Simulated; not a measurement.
# LiHf2O2: what a guessed cell relaxes into, part 2 of 3

The task: take a trial cell of LiHf2O2 to zero force and stress.

DFT PBE, scalar-relativistic, plane waves, PAW.

### Step 3. A loose first relaxation

Input file input.yaml:

```yaml
crystal:
  lattice:
    - [-1.92853762, 1.92853762, 4.65206722]
    - [1.92853762, -1.92853762, 4.65206722]
    - [1.92853762, 1.92853762, -4.65206722]
  atoms:
    - { symbol: Li, position: [0.0, 0.0, 0.0] }
    - { symbol: Hf, position: [0.37, 0.37, 0.0] }
    - { symbol: Hf, position: [0.63, 0.63, 0.0] }
    - { symbol: O, position: [0.75, 0.25, 0.5] }
    - { symbol: O, position: [0.25, 0.75, 0.5] }
basis:
  ecutwfc: 420
kpoints:
  mp_grid: { grid: [6, 6, 6] }
hamiltonian:
  xc: pbe
scf:
  occupations: { method: gaussian, width: 0.1 }
  lower_state_search: "off"
output:
  forces: true
  stress: true
  eigenvalues: true
relax:
  adjacent_minimum: "off"
  f_tol: 0.04
  max_steps: 70
  cell: { stress_tol: 0.4 }
```

Started as:

```sh
$ dft run input.yaml --threads 1 --pin off --max-ram 2560MiB --backend cpu --events-out ev --progress --plain --runs-dir out
```

What it wrote:

```text
Warning: RAYON_NUM_THREADS=1 ignored (pool sized by the plan → 1); use --threads N
Engine: dft, aarch64-unknown-linux-gnu
Pseudopotentials: kind: paw
Pseudopotential: Li, paw, valence charge 3, recommended cutoff 420 eV (normal), Li.paw
Pseudopotential: Hf, paw, valence charge 26, recommended cutoff 420 eV (normal), Hf.paw
Pseudopotential: O, paw, valence charge 6, recommended cutoff 420 eV (normal), O.paw
Functional definition: PBE
  parameter kappa = 0.804
  parameter beta = 0.06672455060314922
  exchange = pbe_x(kappa = kappa, mu = beta*pi^2/3)
  correlation = pbe_c(beta = beta)
Crystal: 5 atoms, lattice volume = 69.209 Å³
Basis set: ecut = 420 eV, 1347 PW (Γ), exchange–correlation on 80×80×80 points (8 copies of the dense FFT grid, shifted against one another)
Bands: 41, of which v1, the nominal top of the filled ones, is band 34 counted from 1 (33 counted from 0)
Symmetry: 16 space group operations
Space group: I4/mmm (ITA 139), of the structure as read, at distance tolerance 4.1e-5 Å
k-points: 30 of 216
Non-local potential: Li, projectors of the file, l = 0: 3, l = 1: 2, l = 2: 1
Non-local potential: Hf, projectors of the file, l = 0: 3, l = 1: 2, l = 2: 2, l = 3: 3
Non-local potential: O, projectors of the file, l = 0: 2, l = 1: 2, l = 2: 1
PAW form: soft (Blöchl's): semilocal exchange-correlation on the pseudo side does not see the compensation charge
PAW one-centre angular grid: Li, 110 points (default); XC on 64 Gauss nodes
PAW one-centre angular grid: Hf, 590 points (default); XC on 64 Gauss nodes
PAW one-centre angular grid: O, 110 points (default); XC on 64 Gauss nodes
Initial density: superposition of atomic densities (neutral atoms: chi_scale 0, normalization atom), corrected by the library's trained network
Initial wavefunctions: pseudopotential atomic-orbital guess
Functional: x = pbe(κ = 0.804, μ = 0.2195149727645171), c = pbe(β = 0.06672455060314922)
SCF iter   1: F=—  HF=-32784.278862 eV  |F-HF|=—  |Δ(HF+E_count)|=         —  Δρ=1.75e-2  dr2=3.05e-1  ethr=1.77e-3  ⟨swp⟩=5.3  Hψ=4009  notcnv=0  defer=2
preconditioner: auto → Kerker (q_TF=auto, 2.714 Å⁻¹)  [metal: Δε(μ)=0.018 eV  Ē_g=17.314 eV  σ=0.100 eV  W_gap=0.10  n_scr=32 (ndim 8)  ℏωp=34.9 eV  f_vac=0.008  D(μ)=4.82/eV (n_scr^D=52)]
SCF iter   2: F=—  HF=-32784.237253 eV  |F-HF|=—  |Δ(HF+E_count)|=   4.16e-2  Δρ=8.56e-3  dr2=1.03e-1  ethr=4.55e-4  ⟨swp⟩=2.0  Hψ=1630  notcnv=0  defer=44
SCF iter   3: F=—  HF=-32784.218434 eV  |F-HF|=—  |Δ(HF+E_count)|=   1.88e-2  Δρ=3.47e-3  dr2=2.47e-2  ethr=1.53e-4  ⟨swp⟩=2.0  Hψ=1428  notcnv=0  defer=44
SCF iter   4: F=—  HF=-32784.212942 eV  |F-HF|=—  |Δ(HF+E_count)|=   5.49e-3  Δρ=1.81e-3  dr2=5.14e-3  ethr=3.69e-5  ⟨swp⟩=2.5  Hψ=1769  notcnv=0  defer=44
SCF iter   5: F=—  HF=-32784.211587 eV  |F-HF|=—  |Δ(HF+E_count)|=   1.35e-3  Δρ=8.82e-4  dr2=5.99e-4  ethr=7.66e-6  ⟨swp⟩=2.0  Hψ=1908  notcnv=0  defer=46
SCF iter   6: F=—  HF=-32784.211271 eV  |F-HF|=—  |Δ(HF+E_count)|=   3.16e-4  Δρ=4.69e-4  dr2=1.15e-4  ethr=8.95e-7  ⟨swp⟩=2.1  Hψ=2187  notcnv=0  defer=50
SCF iter   7: F=—  HF=-32784.211272 eV  |F-HF|=—  |Δ(HF+E_count)|=   5.86e-7  Δρ=1.28e-4  dr2=1.20e-5  ethr=1.72e-7  ⟨swp⟩=2.0  Hψ=2181  notcnv=0  defer=50
SCF iter   8: F=—  HF=-32784.211267 eV  |F-HF|=—  |Δ(HF+E_count)|=   4.62e-6  Δρ=3.14e-5  dr2=9.75e-7  ethr=1.79e-8  ⟨swp⟩=2.0  Hψ=2122  notcnv=0  defer=51
SCF iter   9: F=—  HF=-32784.211267 eV  |F-HF|=—  |Δ(HF+E_count)|=   3.17e-8  Δρ=9.68e-6  dr2=7.24e-8  ethr=1.49e-10  ⟨swp⟩=8.8  Hψ=6366  notcnv=0
SCF iter  10: F=-32784.211267 eV  HF=-32784.211267 eV  |F-HF|=9.90e-10  |Δ(HF+E_count)|=   3.09e-8  Δρ=2.89e-6  dr2=4.87e-9  ethr=1.08e-10  ⟨swp⟩=4.8  Hψ=4700  notcnv=0
SCF 1 converged in 10 iterations: F = -32784.211267 eV  dr2 = 4.87e-9
relax step   1: F+E_penalty+E_count = -32784.21126702 eV  Δ(F+E_penalty+E_count) = +0.000e0 eV  max|allowed force component| = 8.579e0 eV/Å  Δτ_max = 0.0000 Å  P = +9.559 GPa  Ω = 69.209 Å³  (10 SCF iters, dr2 threshold 1.00e-7 eV, accepted)
Crystal: 5 atoms, lattice volume = 72.175 Å³
Basis set: ecut = 420 eV, 1421 PW (Γ), exchange–correlation on 80×80×80 points (8 copies of the dense FFT grid, shifted against one another)
Initial density: handed on by an earlier stage of this run
Initial wavefunctions: those handed on with the density
iter 1 solved again at ethr=1.81e-3 eV; its pass at ethr=3.10e-3 eV (dr2=1.21e0 eV) is discarded
SCF iter   1: F=—  HF=-32786.285459 eV  |F-HF|=—  |Δ(HF+E_count)|=         —  Δρ=3.20e-2  dr2=1.22e0  ethr=1.81e-3  ⟨swp⟩=1.0  Hψ=5923  notcnv=0
preconditioner: auto → Kerker (q_TF=auto, 2.695 Å⁻¹)  [metal: Δε(μ)=0.022 eV  Ē_g=17.606 eV  σ=0.100 eV  W_gap=0.12  n_scr=32 (ndim 8)  ℏωp=34.1 eV  f_vac=0.006  D(μ)=4.65/eV (n_scr^D=36)]
SCF iter   2: F=—  HF=-32786.092241 eV  |F-HF|=—  |Δ(HF+E_count)|=   1.93e-1  Δρ=1.48e-2  dr2=3.23e-1  ethr=1.81e-3  ⟨swp⟩=2.3  Hψ=1686  notcnv=0
SCF iter   3: F=—  HF=-32786.024964 eV  |F-HF|=—  |Δ(HF+E_count)|=   6.73e-2  Δρ=5.97e-3  dr2=6.47e-2  ethr=4.83e-4  ⟨swp⟩=3.0  Hψ=1773  notcnv=0  defer=50
SCF iter   4: F=—  HF=-32786.011284 eV  |F-HF|=—  |Δ(HF+E_count)|=   1.37e-2  Δρ=2.20e-3  dr2=5.76e-3  ethr=9.65e-5  ⟨swp⟩=2.0  Hψ=2054  notcnv=0  defer=50
SCF iter   5: F=—  HF=-32786.009083 eV  |F-HF|=—  |Δ(HF+E_count)|=   2.20e-3  Δρ=1.30e-3  dr2=1.71e-3  ethr=8.59e-6  ⟨swp⟩=2.0  Hψ=1947  notcnv=0  defer=50
SCF iter   6: F=—  HF=-32786.008604 eV  |F-HF|=—  |Δ(HF+E_count)|=   4.79e-4  Δρ=4.15e-4  dr2=1.96e-4  ethr=2.55e-6  ⟨swp⟩=3.0  Hψ=1962  notcnv=0  defer=50
SCF iter   7: F=—  HF=-32786.008595 eV  |F-HF|=—  |Δ(HF+E_count)|=   8.90e-6  Δρ=8.23e-5  dr2=7.76e-6  ethr=2.92e-7  ⟨swp⟩=2.0  Hψ=1870  notcnv=0  defer=50
SCF iter   8: F=—  HF=-32786.008587 eV  |F-HF|=—  |Δ(HF+E_count)|=   8.43e-6  Δρ=2.74e-5  dr2=6.10e-7  ethr=1.16e-8  ⟨swp⟩=2.0  Hψ=2193  notcnv=0  defer=50
SCF iter   9: F=-32786.008586 eV  HF=-32786.008587 eV  |F-HF|=3.60e-8  |Δ(HF+E_count)|=   7.13e-8  Δρ=7.28e-6  dr2=5.45e-8  ethr=7.46e-10  ⟨swp⟩=9.8  Hψ=5468  notcnv=0
SCF 2 converged in 9 iterations: F = -32786.008586 eV  dr2 = 5.45e-8
relax step   2: F+E_penalty+E_count = -32786.00858649 eV  Δ(F+E_penalty+E_count) = -1.797e0 eV  max|allowed force component| = 9.982e-2 eV/Å  Δτ_max = 0.1947 Å  P = +4.081 GPa  Ω = 72.175 Å³  energy of the carried Pulay correction = -7.427e-3 eV  (9 SCF iters, dr2 threshold 5.00e-7 eV, accepted)
Crystal: 5 atoms, lattice volume = 73.505 Å³
Basis set: ecut = 420 eV, 1461 PW (Γ), exchange–correlation on 80×80×80 points (8 copies of the dense FFT grid, shifted against one another)
iter 1 solved again at ethr=1.49e-5 eV; its pass at ethr=3.10e-3 eV (dr2=9.96e-3 eV) is discarded
SCF iter   1: F=—  HF=-32786.080063 eV  |F-HF|=—  |Δ(HF+E_count)|=         —  Δρ=3.43e-3  dr2=9.23e-3  ethr=1.49e-5  ⟨swp⟩=2.0  Hψ=6288  notcnv=0
preconditioner: auto → Kerker (q_TF=auto, 2.686 Å⁻¹)  [metal: Δε(μ)=0.034 eV  Ē_g=17.474 eV  σ=0.100 eV  W_gap=0.19  n_scr=32 (ndim 8)  ℏωp=33.8 eV  f_vac=0.000  D(μ)=4.00/eV (n_scr^D=32)]
SCF iter   2: F=—  HF=-32786.078407 eV  |F-HF|=—  |Δ(HF+E_count)|=   1.66e-3  Δρ=1.97e-3  dr2=3.20e-3  ethr=1.38e-5  ⟨swp⟩=1.8  Hψ=1338  notcnv=0
SCF iter   3: F=—  HF=-32786.077661 eV  |F-HF|=—  |Δ(HF+E_count)|=   7.45e-4  Δρ=5.53e-4  dr2=2.75e-4  ethr=4.77e-6  ⟨swp⟩=2.6  Hψ=2158  notcnv=0
SCF iter   4: F=—  HF=-32786.077571 eV  |F-HF|=—  |Δ(HF+E_count)|=   9.02e-5  Δρ=2.14e-4  dr2=4.07e-5  ethr=4.11e-7  ⟨swp⟩=2.0  Hψ=2177  notcnv=0
SCF iter   5: F=—  HF=-32786.077567 eV  |F-HF|=—  |Δ(HF+E_count)|=   4.40e-6  Δρ=8.81e-5  dr2=1.31e-5  ethr=6.07e-8  ⟨swp⟩=2.4  Hψ=2058  notcnv=0
SCF iter   6: F=—  HF=-32786.077564 eV  |F-HF|=—  |Δ(HF+E_count)|=   3.34e-6  Δρ=4.96e-5  dr2=2.71e-6  ethr=1.96e-8  ⟨swp⟩=2.0  Hψ=2235  notcnv=0
SCF iter   7: F=—  HF=-32786.077563 eV  |F-HF|=—  |Δ(HF+E_count)|=   4.25e-7  Δρ=2.21e-5  dr2=5.52e-7  ethr=4.04e-9  ⟨swp⟩=2.0  Hψ=2234  notcnv=0
SCF iter   8: F=-32786.077563 eV  HF=-32786.077563 eV  |F-HF|=6.47e-8  |Δ(HF+E_count)|=   1.41e-7  Δρ=1.19e-5  dr2=9.51e-8  ethr=7.46e-10  ⟨swp⟩=5.2  Hψ=4692  notcnv=0
SCF 3 converged in 8 iterations: F = -32786.077563 eV  dr2 = 9.51e-8
relax step   3: F+E_penalty+E_count = -32786.07756289 eV  Δ(F+E_penalty+E_count) = -6.898e-2 eV  max|allowed force component| = 3.872e-2 eV/Å  Δτ_max = 0.0122 Å  P = +1.303 GPa  Ω = 73.505 Å³  energy of the carried Pulay correction = -1.066e-2 eV  (8 SCF iters, dr2 threshold 5.00e-7 eV, accepted)
[... 12 lines left out ...]
relax step   4: F+E_penalty+E_count = -32786.09811570 eV  Δ(F+E_penalty+E_count) = -2.055e-2 eV  max|allowed force component| = 1.374e-1 eV/Å  Δτ_max = 0.0102 Å  P = -0.147 GPa  Ω = 74.217 Å³  energy of the carried Pulay correction = -1.236e-2 eV  (8 SCF iters, dr2 threshold 5.00e-7 eV, accepted)
[... 10 lines left out ...]
relax step   5: F+E_penalty+E_count = -32786.09886106 eV  Δ(F+E_penalty+E_count) = -7.454e-4 eV  max|allowed force component| = 5.108e-2 eV/Å  Δτ_max = 0.0033 Å  P = -0.004 GPa  Ω = 74.198 Å³  energy of the carried Pulay correction = -1.232e-2 eV  (5 SCF iters, dr2 threshold 5.00e-7 eV, accepted)
[... 10 lines left out ...]
relax step   6: F+E_penalty+E_count = -32786.09889101 eV  Δ(F+E_penalty+E_count) = -2.994e-5 eV  max|allowed force component| = 1.011e-3 eV/Å  Δτ_max = 0.0021 Å  P = -0.007 GPa  Ω = 74.237 Å³  energy of the carried Pulay correction = -1.241e-2 eV  (6 SCF iters, dr2 threshold 1.63e-7 eV, accepted)
[... 10 lines left out ...]
relax step   7: F+E_penalty+E_count = -32786.12773538 eV  Δ(F+E_penalty+E_count) = -2.884e-2 eV  max|allowed force component| = 3.081e-4 eV/Å  Δτ_max = 0.0000 Å  P = +0.539 GPa  Ω = 74.237 Å³  stress off target by 1.12e0 GPa  SCF on the basis re-selected at this cell (its energy is not comparable with the rows above)  (6 SCF iters)
[... 11 lines left out ...]
relax step   8: F+E_penalty+E_count = -32786.12841522 eV  Δ(F+E_penalty+E_count) = -6.798e-4 eV  max|allowed force component| = 7.437e-4 eV/Å  Δτ_max = 0.0001 Å  P = -0.001 GPa  Ω = 74.568 Å³  energy of the carried Pulay correction = -8.051e-4 eV  (6 SCF iters, dr2 threshold 5.00e-7 eV, accepted)
iter 1 solved again at ethr=1.19e-7 eV; its pass at ethr=3.10e-3 eV (dr2=8.00e-5 eV) is discarded
SCF iter   1: F=—  HF=-32786.129420 eV  |F-HF|=—  |Δ(HF+E_count)|=         —  Δρ=5.48e-5  dr2=4.50e-7  ethr=1.19e-7  ⟨swp⟩=3.0  Hψ=6976  notcnv=0
preconditioner: auto → Kerker (q_TF=auto, 2.680 Å⁻¹)  [metal: Δε(μ)=0.058 eV  Ē_g=17.465 eV  σ=0.100 eV  W_gap=0.32  n_scr=32 (ndim 8)  ℏωp=33.6 eV  f_vac=0.000  D(μ)=3.83/eV (n_scr^D=32)]
SCF iter   2: F=—  HF=-32786.129429 eV  |F-HF|=—  |Δ(HF+E_count)|=   9.24e-6  Δρ=2.88e-5  dr2=2.06e-7  ethr=6.72e-10  ⟨swp⟩=2.0  Hψ=2227  notcnv=0
SCF iter   3: F=—  HF=-32786.129430 eV  |F-HF|=—  |Δ(HF+E_count)|=   1.00e-6  Δρ=1.33e-5  dr2=7.27e-8  ethr=3.07e-10  ⟨swp⟩=3.0  Hψ=2205  notcnv=0
SCF iter   4: F=—  HF=-32786.129431 eV  |F-HF|=—  |Δ(HF+E_count)|=   2.09e-7  Δρ=2.61e-6  dr2=1.48e-8  ethr=1.09e-10  ⟨swp⟩=2.0  Hψ=1814  notcnv=0
SCF iter   5: F=—  HF=-32786.129431 eV  |F-HF|=—  |Δ(HF+E_count)|=   1.84e-9  Δρ=2.13e-6  dr2=3.63e-9  ethr=2.21e-11  ⟨swp⟩=2.0  Hψ=1893  notcnv=0
SCF iter   6: F=-32786.129431 eV  HF=-32786.129431 eV  |F-HF|=6.55e-11  |Δ(HF+E_count)|=  9.97e-10  Δρ=3.39e-7  dr2=8.95e-11  ethr=4.78e-12  ⟨swp⟩=4.0  Hψ=4235  notcnv=0
SCF 9 converged in 6 iterations: F = -32786.129431 eV  dr2 = 8.95e-11
relax step   9: F+E_penalty+E_count = -32786.12943066 eV  Δ(F+E_penalty+E_count) = -1.015e-3 eV  max|allowed force component| = 5.660e-4 eV/Å  Δτ_max = 0.0000 Å  P = +0.004 GPa  Ω = 74.568 Å³  stress off target by 1.27e-1 GPa  SCF on the basis re-selected at this cell (its energy is not comparable with the rows above)  (6 SCF iters)
basis re-selected at this cell: Δ(F+E_penalty+E_count) = -1.015e-3 eV, ΔP = +0.005 GPa vs the last step (what re-selecting the basis moved, of the pressure what is left beyond the Pulay correction that the steps carried, after the strain that the cell walked since its last selection, with what the two solves' SCF thresholds leave and, on support functions, any second-order correction that the steps lacked; it is no measure of the basis error at this ecutwfc). This SCF's stress stands 1.27e-1 GPa from its target on what of the cell is left free (relax.cell.stress_tol is 4.00e-1 GPa) and its largest allowed force component is 5.66e-4 eV/Å (relax.f_tol is 4.00e-2 eV/Å): within both
SCF converged after 6 iterations
Free energy (F): -32786.129431 eV
Harris-Foulkes:  -32786.129431 eV  (|F-HF|=6.55e-11)
Internal energy: -32786.110301 eV  (E = F + TS)
E sigma→0 (E₀):  -32786.119866 eV
Entropy (-TS):   -0.019130 eV (-3.826 meV/atom)
Fermi energy:    15.094755 eV
--- Per-component energies (eV) ---
  E_band       = -271.297059
  E_kinetic    = 1216.259003
  E_local      = -13433.229976  (includes V_loc(G=0)·N_el)
  E_nonlocal   = -2425.465339
  E_hartree    = 6168.481616
  E_xc         = -756.593784
  E_vxc        = -732.330651  (∫ρ·V_xc dr)
  E_paw        = -14190.643785  (= ΣΔE_a)
  E_vpaw       = 2766.501929  (= ΣTr[D̂ρ^β])
  E_aug_tail   = 0.004932  (compensation charges beyond the density's cutoff)
  E_ewald      = -9364.922968
  E_smearing   = -0.019130  (= −TS)
  E_closure    = -0.000000  (closes the sum)
  Σ components = -32786.129431   (vs F -32786.129431, Δ=0.00e0)
--- Forces (eV/Å), atoms counted from 1 ---
  atom   1  Li    -0.00000000     0.00000000     0.00000000
  atom   2  Hf     0.00000000     0.00000000    -0.00056598
  atom   3  Hf    -0.00000000    -0.00000000     0.00056598
  atom   4  O      0.00000000     0.00000000     0.00000000
  atom   5  O     -0.00000000     0.00000000    -0.00000000
  max |Σ_I F_I| component: 2.43e-17 eV/Å
--- Stress (GPa, compression-positive) ---
       -0.057109      -0.000000      -0.000000
       -0.000000      -0.057109       0.000000
       -0.000000       0.000000       0.126584
  P = ⅓ Tr σ = 0.0041 GPa (0.041 kbar)
--- Band table (eV; the first three rows and the last of 30) ---
  k-point 0: bands = ["-48.3680", "-48.3310", "-31.1099", "-17.1808", "-17.1808", "-17.1783", "-17.0656", "-17.0656", "-16.6076", "-6.3473", "-5.7580", "1.6476", "1.6476", "1.6751", "1.6751", "1.7166", "1.7301", "1.7531", "1.7665", "1.7665", "1.7848", "1.7848", "1.7900", "1.7906", "1.8088", "6.8516", "7.0550", "7.0550", "7.8325", "9.4322", "9.4322", "11.1297", "15.3042", "15.7937", "16.5368", "16.5368", "16.8304", "17.6012", "17.9622", "18.7990", "19.9714"]
  k-point 1: bands = ["-48.3646", "-48.3326", "-31.1097", "-17.2673", "-17.2436", "-17.1620", "-17.0754", "-17.0292", "-16.6224", "-6.1353", "-5.6812", "1.6513", "1.6533", "1.6715", "1.6772", "1.7168", "1.7228", "1.7435", "1.7629", "1.7666", "1.7738", "1.7743", "1.7875", "1.7945", "1.7995", "6.8705", "7.3641", "7.4982", "7.8976", "8.2799", "9.6369", "11.9389", "15.2603", "15.4717", "15.5033", "16.1045", "16.9447", "17.6406", "18.1253", "19.0393", "19.4188"]
  k-point 2: bands = ["-48.3578", "-48.3358", "-31.1093", "-17.3983", "-17.3658", "-17.1092", "-17.0950", "-16.9999", "-16.6670", "-5.6967", "-5.5335", "1.6595", "1.6663", "1.6713", "1.6830", "1.7073", "1.7157", "1.7264", "1.7305", "1.7558", "1.7682", "1.7713", "1.7765", "1.7902", "1.7985", "6.5607", "6.8385", "8.3117", "8.4550", "8.5366", "9.7044", "12.9511", "14.0757", "14.6107", "14.9073", "15.1758", "17.7450", "17.8685", "17.9887", "18.7525", "18.9225"]
  k-point 29: bands = ["-48.3511", "-48.3480", "-31.1099", "-17.2107", "-17.2107", "-17.0349", "-17.0349", "-16.9055", "-16.8967", "-6.3092", "-5.7601", "1.6487", "1.6487", "1.6742", "1.6742", "1.7220", "1.7363", "1.7474", "1.7621", "1.7665", "1.7665", "1.7856", "1.7856", "1.8002", "1.8184", "6.6208", "6.9970", "6.9970", "7.9351", "9.5190", "9.5190", "12.3409", "14.7493", "15.5285", "16.0564", "16.5151", "16.5151", "16.5850", "17.2190", "18.1043", "19.6796"]
--- Relaxed structure (7 steps of the walk, 7 accepted, 2 SCFs on fresh bases) ---
  F+E_penalty+E_count = -32786.12943066 eV   max|allowed force component| = 5.660e-4 eV/Å   (the final SCF, on the basis selected at the relaxed cell)
  cell:  # Å, volume = 74.5681 Å³
    - [-1.9178057420731858, 1.9178057420731858, 5.06855473819352]
    - [1.9178057420731858, -1.9178057420731858, 5.06855473819352]
    - [1.9178057420731858, 1.9178057420731858, -5.06855473819352]
  atoms:
    - { symbol: Li, position: [-2.311791170699894e-18, -2.311791170699894e-18, -2.613648665212951e-36] }
    - { symbol: Hf, position: [0.3508987526479817, 0.3508987526479817, 3.584948883255008e-34] }
    - { symbol: Hf, position: [0.6491012473520182, 0.6491012473520182, 3.6130633077309914e-34] }
    - { symbol: O, position: [0.7499999999999999, 0.25000000000000006, 0.49999999999999994] }
    - { symbol: O, position: [0.25000000000000006, 0.7499999999999999, 0.49999999999999994] }
```

Run time: 50 s. Hardware: 1 thread of Arm Neoverse V2, shared host; peak memory 0.41 GiB.

Relaxation path:

| step | E - E(step 1) (eV/cell) | largest force component (eV/Å) | pressure (GPa) | volume (Å³) |
| --- | --- | --- | --- | --- |
| 1 | 0.0000 | 8.5792 | 9.56 | 69.21 |
| 2 | -1.7973 | 0.0998 | 4.08 | 72.18 |
| 3 | -1.8663 | 0.0387 | 1.30 | 73.51 |
| 4 | -1.8868 | 0.1374 | -0.15 | 74.22 |
| 5 | -1.8876 | 0.0511 | 0.00 | 74.20 |
| 6 | -1.8876 | 0.0010 | -0.01 | 74.24 |
| 7 | -1.9165 | 0.0003 | 0.54 | 74.24 |
| 8 | -1.9171 | 0.0007 | 0.00 | 74.57 |
| 9 | -1.9182 | 0.0006 | 0.00 | 74.57 |

Step 1 is the start. Steps 7, 9 each repeat the geometry before them on a plane-wave basis chosen anew, so the energy can jump there without any move.

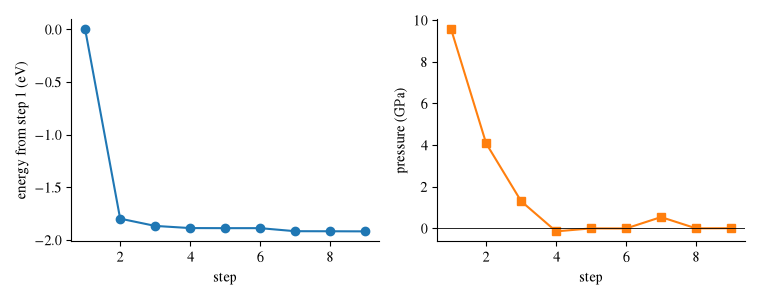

Energy and pressure along the relaxation.

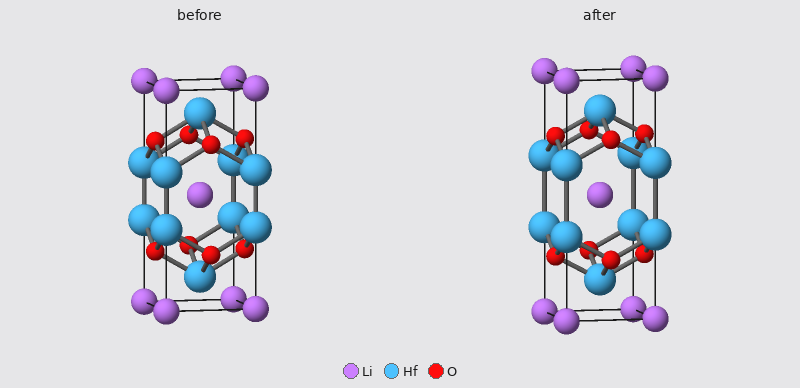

Before and after, at one scale.

Lengths and angles in the start's conventional setting:

|  | before | after | change |
| --- | --- | --- | --- |
| a (Å) | 3.857 | 3.836 | -0.6 % |
| b (Å) | 3.857 | 3.836 | -0.6 % |
| c (Å) | 9.304 | 10.137 | +9.0 % |
| volume (Å³/atom) | 13.84 | 14.91 | +7.7 % |
| shortest distance (Å) | 2.228 | 2.174 | -2.5 % |
| space group (0.01 Å) | I4/mmm | I4/mmm | same |

Forces and stress were held to the start's 16 operations: a distortion of lower symmetry was not tested.

(Continued in part 3 of 3.)
